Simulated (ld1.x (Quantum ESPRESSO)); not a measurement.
Pseudopotential generation for Eu

- system: europium (Eu, Z = 63), core [Kr] 4d10, reference valence 4f7 5s2 5p6 5d0 6s2 6p0, valence charge 17.
- method: RRKJ potential, BP86, non-relativistic, made with ld1.x (Quantum ESPRESSO) 7.5

The input:
```
 &input
   title='Eu', zed=63., rel=0, dft='BP', iswitch=3,
   config='[Xe] 4f7 5d0 6s2 6p0',
   nld=4, rlderiv=3.00, eminld=-5.0, emaxld=5.0, deld=0.02
 /
 &inputp
   pseudotype=2, tm=.false., rho0=0.02, lloc=0,
   nlcc=.true., new_core_ps=.true., rcore=0.95,
   file_pseudopw='Eu.UPF', file_wfcaegen='ae.wfc', file_wfcncgen='nc.wfc', file_beta='beta', file_chi='chi'
 /
4
5P  2  1   6.00   0.00  1.50  1.50  0.0
5D  3  2   0.00   0.00  2.75  2.75  0.0
4F  4  3   7.00   0.00  1.15  1.15  0.0
5S  1  0   2.00   0.00  1.40  1.40  0.0
 &test
   configts(1)='4f7 5s2 5p6 5d0 6s2 6p0'
 /
```

Command:
```bash
ld1.x < Eu.in > Eu.out
```

Output:
```
     Program LD1 v.7.5
     --------------------------- All-electron run ----------------------------

     Eu

     atomic number is 63.00
     dft =BP   lsd =0 sic =0 latt =0  beta=0.20 tr2=1.0E-14
     Exchange-correlation= BP
                           (   1   1   1   1   0   0   0)
     mesh =1261 r(mesh) = 100.16965 a.u. xmin = -7.00 dx = 0.01250
     1 Ry =  13.60569312 eV

     n l     nl                  e(Ry)          e(Ha)          e(eV)
     1 0     1S 1( 2.00)     -3348.0649     -1674.0325    -45552.7439
     2 0     2S 1( 2.00)      -530.8436      -265.4218     -7222.4945
     2 1     2P 1( 6.00)      -504.5909      -252.2955     -6865.3090
     3 0     3S 1( 2.00)      -116.2631       -58.1315     -1581.8394
     3 1     3P 1( 6.00)      -104.6299       -52.3150     -1423.5628
     4 0     4S 1( 2.00)       -22.6085       -11.3043      -307.6043
     4 1     4P 1( 6.00)       -18.0968        -9.0484      -246.2195
     3 2     3D 1(10.00)       -82.9510       -41.4755     -1128.6053
     5 0     5S 1( 2.00)        -2.8879        -1.4439       -39.2918
     5 1     5P 1( 6.00)        -1.7057        -0.8529       -23.2073
     4 2     4D 1(10.00)       -10.0790        -5.0395      -137.1314
     4 3     4F 1( 7.00)        -0.4569        -0.2284        -6.2164
     5 2     5D 1( 0.00)        -0.1708        -0.0854        -2.3238
     6 0     6S 1( 2.00)        -0.2594        -0.1297        -3.5287
     6 1     6P 1( 0.00)        -0.1045        -0.0522        -1.4213

     final scf error:  8.3E-15 reached in  37 iterations

     Etot =  -20855.216049 Ry,  -10427.608024 Ha, -283749.669575 eV

     Ekin =   20848.643986 Ry,   10424.321993 Ha,  283660.252110 eV
     Encl =  -49484.383071 Ry,  -24742.191535 Ha, -673269.330443 eV
     Eh   =    8249.248624 Ry,    4124.624312 Ha,  112236.745269 eV
     Exc  =    -468.725588 Ry,    -234.362794 Ha,   -6377.336511 eV

     normalization and overlap integrals

     s(1S/1S) =  1.000000  <r> =   0.0241  <r2> =    0.0008  r(max) =   0.0159
     s(2S/2S) =  1.000000  <r> =   0.1026  <r2> =    0.0124  r(max) =   0.0880
     s(2P/2P) =  1.000000  <r> =   0.0871  <r2> =    0.0092  r(max) =   0.0685
     s(3S/3S) =  1.000000  <r> =   0.2655  <r2> =    0.0803  r(max) =   0.2452
     s(3P/3P) =  1.000000  <r> =   0.2552  <r2> =    0.0753  r(max) =   0.2304
     s(4S/4S) =  1.000000  <r> =   0.6004  <r2> =    0.4064  r(max) =   0.5595
     s(4P/4P) =  1.000000  <r> =   0.6154  <r2> =    0.4304  r(max) =   0.5666
     s(3D/3D) =  1.000000  <r> =   0.2269  <r2> =    0.0604  r(max) =   0.1839
     s(5S/5S) =  1.000000  <r> =   1.4745  <r2> =    2.4477  r(max) =   1.3091
     s(5P/5P) =  1.000000  <r> =   1.6740  <r2> =    3.1904  r(max) =   1.4468
     s(4D/4D) =  1.000000  <r> =   0.6545  <r2> =    0.4968  r(max) =   0.5737
     s(4F/4F) =  1.000000  <r> =   0.9130  <r2> =    1.1243  r(max) =   0.5809
     s(5D/5D) =  1.000000  <r> =   3.1029  <r2> =   12.0149  r(max) =   2.0790
     s(6S/6S) =  1.000000  <r> =   4.4893  <r2> =   22.8313  r(max) =   3.8358
     s(6P/6P) =  1.000000  <r> =   5.8881  <r2> =   39.6377  r(max) =   4.9872

     ------------------------ End of All-electron run ------------------------

     --------------------- Generating NC pseudopotential ---------------------

      Generating local pot.: lloc=0, matching radius rcloc =   1.4000

      Computing core charge for nlcc:

       r > 0.96 : true rho core
      Core charge pseudized with two Bessel functions
      Integrated core pseudo-charge :  25.02

      Wfc   5P  rcut= 1.502  Estimated cut-off energy=       77.31 Ry
     l=   1 Node at 0.38456797
      This function has    1 nodes for 0 < r <    1.502

 %%%%%%%%%%%%%%%%%%%%%%%%%%%%%%%%%%%%%%%%%%%%%%%%%%%%%%%%%%%%%%%%%%%%%%%%%%%%%%
     Error in routine compute_phi (1):
     phi has nodes before r_c
 %%%%%%%%%%%%%%%%%%%%%%%%%%%%%%%%%%%%%%%%%%%%%%%%%%%%%%%%%%%%%%%%%%%%%%%%%%%%%%

     stopping ...
```

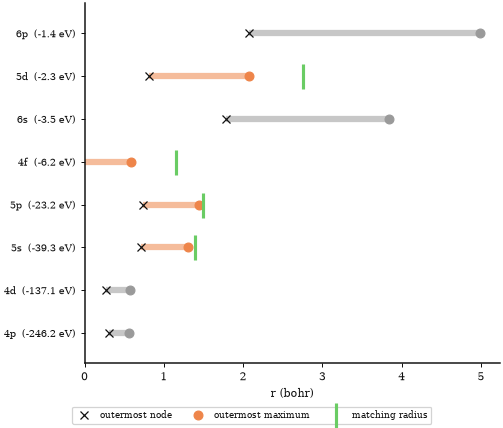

**Figure 1.** Outer shells of the all-electron reference atom: each bar runs from the outermost node (or the nucleus) to the outermost maximum of u(r); the tick is the radius chosen for the pseudo-wave. Shells without a tick have no pseudo-wave of their own. Levels, nodes and maxima are from ld1.x, non-relativistic.

- Radii against the shells: 5s: 1.40 bohr, outside the maximum; 5p: 1.50 bohr, outside the maximum; 4f: 1.15 bohr, outside the maximum; 5d: 2.75 bohr, outside the maximum.

Outcome:

- outcome: ended with an error
- hardware: 1 CPU thread, shared host

Diagnosis:

The generator stopped with the message “compute_phi: phi has nodes before r_c”. In words: the RRKJ expansion in Bessel functions gave a pseudo-wave with a node inside its radius.

The calculation behind this lasted 0.14 s of wall time on one thread (processor not recorded).
